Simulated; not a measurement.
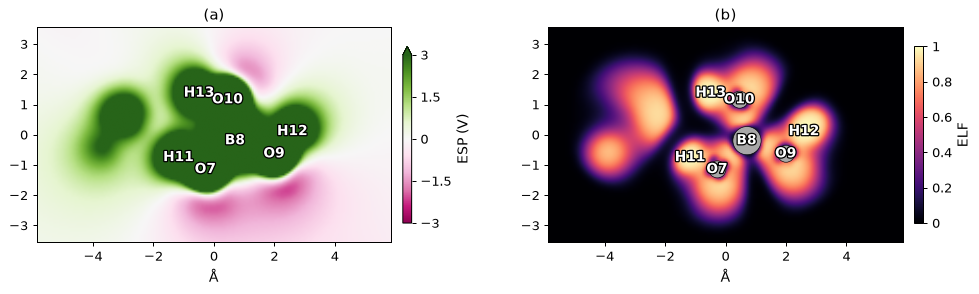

The picture shows: CH4S···BH3O3 (SMILES CS.OB(O)O). (a) molecular electrostatic potential; (b) electron localisation function on the plane of atoms O9, B8 and O10. Grey discs cover the atomic cores in the ELF map.

Geometry: PBE0-D4/def2-TZVP.

Theory: RKS PBE0-D4/def2-TZVPPD.

The calculation's input:

```
crystal:
  periodic: [false, false, false]
  atoms:
    - {symbol: C, position_ang: [0.005320, -0.859158, -1.906005]}
    - {symbol: S, position_ang: [1.437544, 0.196509, -1.582858]}
    - {symbol: H, position_ang: [-0.921054, -0.372540, -1.606101]}
    - {symbol: H, position_ang: [0.146417, -1.749653, -1.293805]}
    - {symbol: H, position_ang: [-0.030582, -1.152028, -2.953593]}
    - {symbol: H, position_ang: [1.082561, 1.233034, -2.358810]}
    - {symbol: O, position_ang: [-0.766381, 1.270483, 0.711159]}
    - {symbol: B, position_ang: [-0.460627, 0.446651, 1.757021]}
    - {symbol: O, position_ang: [-1.396778, 0.305313, 2.736590]}
    - {symbol: O, position_ang: [0.722418, -0.249223, 1.867631]}
    - {symbol: H, position_ang: [-0.063558, 1.285559, 0.050073]}
    - {symbol: H, position_ang: [-1.089662, -0.280433, 3.431284]}
    - {symbol: H, position_ang: [1.334280, -0.074614, 1.147614]}
basis:
  gaussian: {orbitals: "def2-TZVPPD.json"}
hamiltonian: {xc: pbe0, dispersion: d4}
output: {orbitals: {seedname: orbitals}}
```

Run with:

```sh
dft run in.yaml --threads 2 --pin off --events-out ev --progress --plain --max-ram 22528MiB --backend cuda --devices 0, --max-vram 18GiB
```

> What does the map show?

The section cuts through O, B and H sites.
B–O (1.36 Å): the ELF peaks at about 0.90 between the atoms (a polar covalent bond).
O–H (0.96 Å): the ELF climbs to about 1 towards the hydrogen, as it does in any bond to H; an ordinary covalent bond to hydrogen.
The ELF also peaks beside O7, O9, S2 and O10, away from the bonds: lone-pair regions.
Outside the dense part of the complex the potential is most negative (−2.1 V) near O9.

Timing: the PBE0-D4/def2-TZVPPD run behind this (13 atoms in its input) needed 2.1 s on one NVIDIA H100 GPU, with 2 threads of AMD EPYC 7R13. The host and GPU were shared, and the program was a development build.
